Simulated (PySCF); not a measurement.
System: C3H4F4NSi (SMILES C=N[Si-](F)CC(F)(F)F) (charge −1).

Input

```
{"job": {"kind": "nmr", "xc": "revPBE", "basis": "pcSseg-1", "every": 1, "pop": false}, "charge": -1, "multiplicity": 1}
C      2.327033    -0.037902    -0.868709
N      1.584193    -0.540686    -0.002959
Si     0.952636     0.159457     1.478733
F      0.523517     1.678670     0.810459
C     -0.838155    -0.605029     1.040626
C     -1.669653     0.134690     0.072000
F     -2.840612    -0.559791    -0.267597
F     -2.155644     1.308345     0.527598
F     -1.118065     0.386297    -1.121624
H      2.761867    -0.662610    -1.660216
H      2.589114     1.031661    -0.943837
H     -0.671031    -1.603803     0.638897
H     -1.439559    -0.703627     1.949425
```

Launched as:

```sh
OMP_NUM_THREADS=1 python ens_run.py task.json out
```

Geometry: GFN2-xTB, coordinate held.

Method: revPBE/pcSseg-1, SCF density, gas phase, non-relativistic (PySCF).

> What will maps of the electron density and electron localisation function show?

C–C (1.48 Å): ρ at the midpoint is about 1.8 e/Å³; the ELF peaks at about 0.95 between the atoms, as expected for localised, covalent bonding.
Si–F (1.71 Å): ρ at the midpoint is about 0.83 e/Å³; the ELF peaks at about 0.80 in the valence shell of F, 0.6 Å from its nucleus, and is about 0.50 at the midpoint.
C–Si (2.00 Å): ρ at the midpoint is about 0.75 e/Å³; the ELF peaks at about 0.95 between the atoms; localised, covalent bonding.

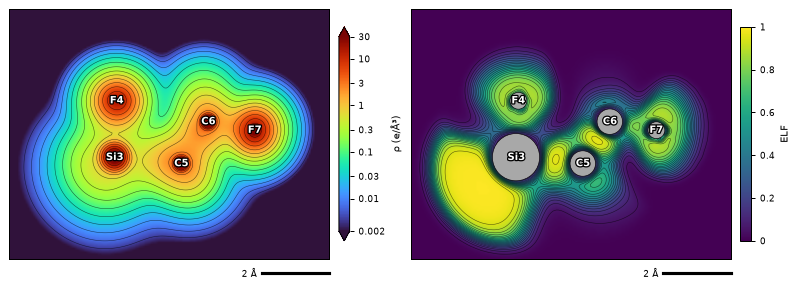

Computed electron density and electron localisation function on the plane of atoms C5, C6 and F7, in this order. Grey discs cover the atomic cores in the ELF map. 

Time and hardware: the revPBE/pcSseg-1 NMR shielding run behind this (13 atoms in its input) needed 43 s (wall time) on one thread of Intel Xeon Platinum 8488C, with a peak memory of 0.62 GiB. The host was shared with other jobs.
